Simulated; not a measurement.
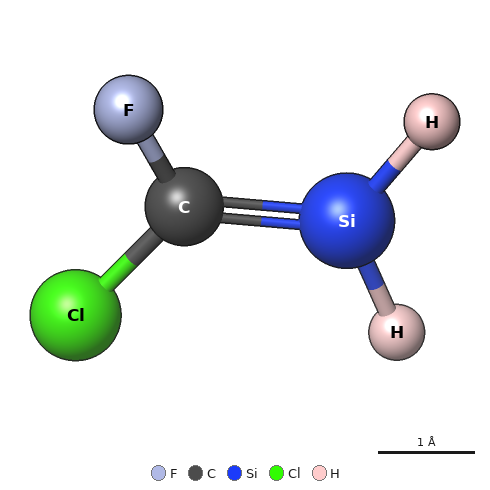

Rendered structure (ball-and-stick style).

Give the formula.

Answer. CH2ClFSi, 6 atoms: 1 carbon, 2 hydrogen, 1 chlorine, 1 fluorine and 1 silicon.

Name functional groups in it.

Answer. Among them: C–F bond, C–Cl bond, Si–H bond.

How many atoms are distinct by symmetry?

Answer. 6: 1 F, 1 C, 1 Si, 1 Cl, 1 H, 1 H.

Write the SMILES.

Answer. FC(=[SiH2])Cl

The parts below concern this one geometry. Atoms keep their numbers from picture to picture. The computed structure is the end point of a PBE0-D4/def2-TZVP optimisation. No frequency run is at hand to confirm it as a minimum.

## Electronic properties

No frequency run is at hand to confirm it as a minimum. Method: RKS PBE0-D4/def2-TZVPP.

Estimate the HOMO energy (Kohn–Sham orbital).

Answer. −6.30 eV.

Estimate the LUMO energy (Kohn–Sham orbital).

Answer. −1.58 eV.

## Charges

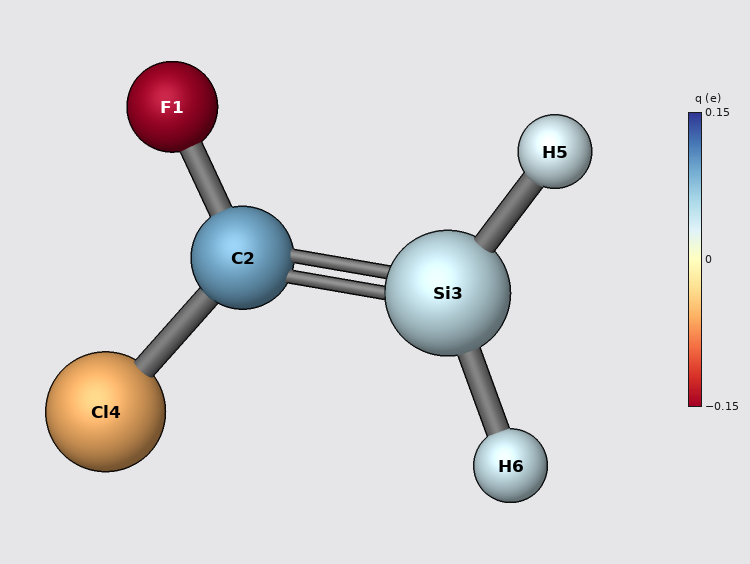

Atoms are coloured by their Mulliken charges. No frequency run is at hand to confirm it as a minimum. Method: RKS PBE0-D4/def2-TZVP.

Give the Mulliken charges atom by atom.

```tsv
atom	value (e)
F1	−0.15
C2	0.09
Si3	0.04
Cl4	−0.06
H5	0.03
H6	0.04
```

## Dipole moment

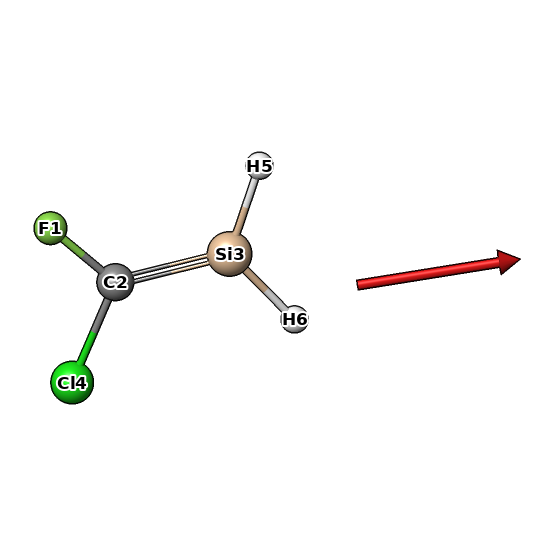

The arrow beside the molecule shows the direction of the dipole moment, from the negative to the positive end (its length means nothing). No frequency run is at hand to confirm it as a minimum. Level of theory: RKS PBE0-D4/def2-TZVP.

Estimate the dipole moment.

Answer. 1.95 D; it points from the side of F1, Cl4 to the side of H6 (the outermost atoms at the two ends).

Mulliken values depend strongly on the basis set and can even reverse the polarity of a bond.

Wall-clock times with 6 atoms in the input: PBE0-D4/def2-TZVPP, 3 s; PBE0-D4/def2-TZVP relaxation, 27 s. They ran on 2 threads of Arm Neoverse V1. Launch command: `dft run in.yaml --threads 2 --pin off --events-out ev --progress --plain --max-ram 4352MiB`. Each time covers all that its run computed. The hosts were shared, so the times are rough. The program was a development build.
